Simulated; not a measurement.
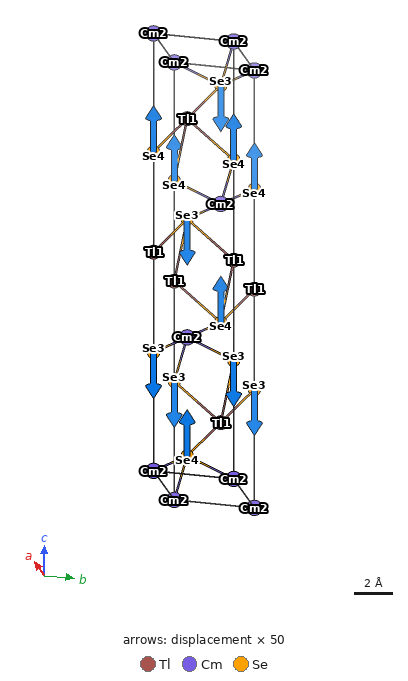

This is a relaxation of crystalline CmTlSe2 (built on the NaFeO2 type) (coarse preliminary run). The starting structure is drawn; blue arrows show the displacements (the part carried along by the change of the cell is left out), magnified 50 times.

A ball-and-stick model of the conventional cell (3 times the calculation's cell), seen from a free direction. Lengths and directions refer to the drawn axes.

Case: volume 34.237 Å^3/atom.

The calculation used DFT PBEsol, scalar-relativistic, plane waves, PAW.

The input:
```yaml
crystal:
  lattice:
    - [2.1915774567, 1.2653078346, 8.2310029726]
    - [-2.1915774567, 1.2653078346, 8.2310029726]
    - [0.0, -2.5306156691, 8.2310029726]
  atoms:
    - { symbol: Tl, position: [0.5, 0.5, 0.5] }
    - { symbol: Cm, position: [0.0, 0.0, 0.0], spin: 7.39 }
    - { symbol: Se, position: [0.2709324294, 0.2709324294, 0.2709324294] }
    - { symbol: Se, position: [0.7290675706, 0.7290675706, 0.7290675706] }
basis:
  ecutwfc: 420
  ecutrho_ratio: 4
kpoints:
  mp_grid: { grid: [6, 6, 6] }
hamiltonian:
  xc: pbesol
scf:
  occupations: { method: gaussian, width: 0.05 }
output:
  forces: true
  stress: true
  eigenvalues: true
  populations: true
magnetization:
  spin_polarized: true
relax:
  f_tol: 0.04
  max_steps: 40
  cell: { stress_tol: 0.4, fix: [volume] }
```

Run as
```bash
dft run input.yaml --threads 4 --pin off --max-ram 4096MiB --backend cpu --events-out ev --progress --plain --runs-dir out
```

Which element moves most?

Answer. Selenium: up to 0.053 Å, against 0.000 Å for thallium.

What did the optimiser do to the structure, and how much energy did it gain?

Answer. After 1 accepted move (2 points after the start) the energy has fallen by 3.3 meV per atom. Largest force component: 0.22 eV/Å at the start, 0.038 eV/Å at the end. The pressure goes from −4.40 to −5.00 GPa. At 1 point the geometry stayed and the basis and grid were re-selected for the new cell (energy shift of less than 0.05 meV per atom at most each time). The largest moves relative to the cell, 0.053 Å, are those of Se3 and Se4. Se3 goes along −c. Tl and Cm stay in place. The drawn cell changes at constant volume: a = b 4.383 → 4.398 Å (+0.3 %), c 24.693 → 24.528 Å (−0.7 %). Some distances before and after: Tl1–Se3 3.610 → 3.566 Å, Cm2–Se3 2.963 → 2.993 Å. The space group stays R-3m (No. 166). The run may lie on a higher electronic state than the lowest, so the end point isn't shown to be the ground-state structure. Cost: 9.9 s on 4 threads of Intel(R) Xeon(R) Gold 6455B (Sapphire Rapids), with other jobs on the host, peak memory 0.76 GiB.
